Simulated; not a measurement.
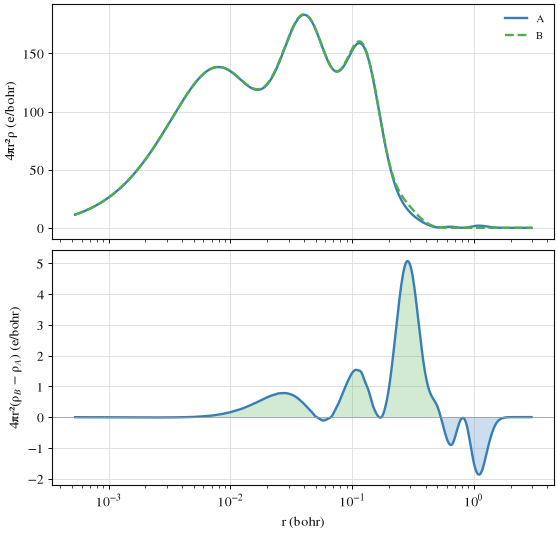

The americium ion Am⁶⁴⁺ was computed in two configurations: [Ar] 3d10 4s2 4p1 (high spin); [Ar] 3d10 4s2 7p1 (high spin). Computed with the in-house radial solver: scalar-relativistic Kohn-Sham, LDA (Slater exchange, Perdew-Wang correlation), spin-polarised, spherical densities, finite nucleus.

The plot shows both radial densities and the radial density of run B less that of run A; on the logarithmic r axis, areas aren't charges.

Which run is A and which is B? Where does the charge move?

A is [Ar] 3d10 4s2 7p1 (high spin); B is [Ar] 3d10 4s2 4p1 (high spin). B holds 0.88 electrons more than A where the difference is positive (most at r = 0.29 bohr) and 0.88 electrons fewer where it is negative (most at r = 1.1 bohr), with no net change. The energy of B less that of A is −3138 eV.

Time and hardware: of two timed runs behind this, the shorter needed 0.18 s of wall time and the longer 0.19 s, on one thread (processor not recorded).
